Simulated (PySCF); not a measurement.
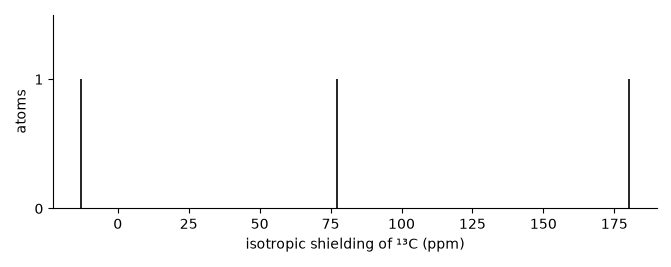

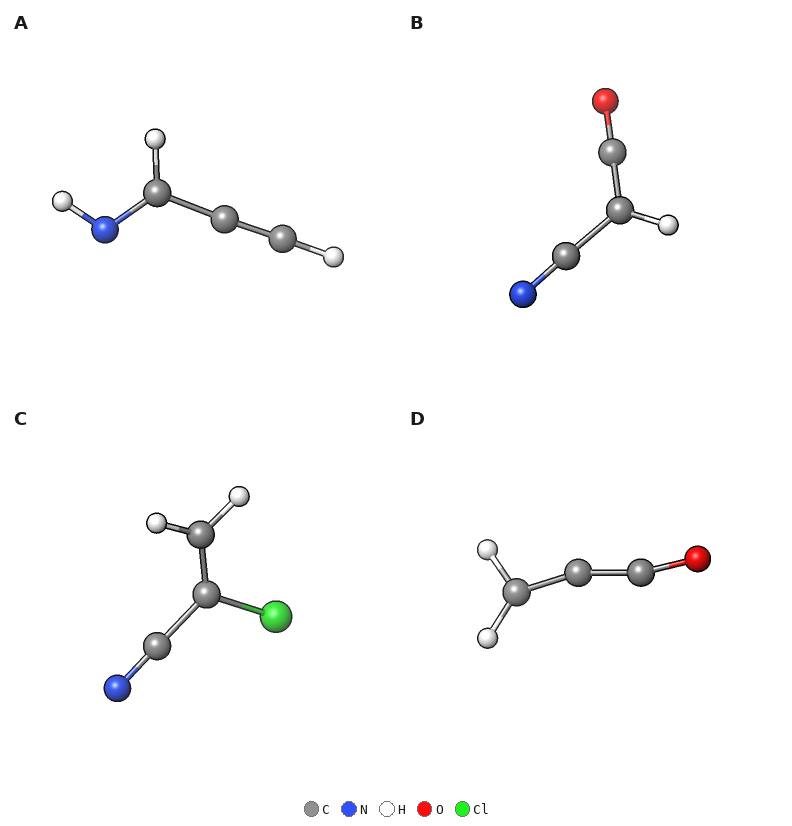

The sticks are computed shieldings of one of the molecules, for one fixed geometry (GFN2-xTB) with near-equal lines merged to their mean. Low shielding means a high chemical shift. Method: GIAO PBE0/pcSseg-1 NMR shielding, non-relativistic, gas phase (PySCF 2.14.0).

Match the spectrum to a structure.

Answer. B, `N#CC=C=O`. Its 3 C atoms give lines at −13.1, 77.2, 180.3 ppm.

Cost: 4 timed runs behind this (PBE0/pcSseg-1 NMR shielding; inputs of 6 to 7 atoms) needed 3.5 to 6.1 s of wall time each, on one thread (processor not recorded).
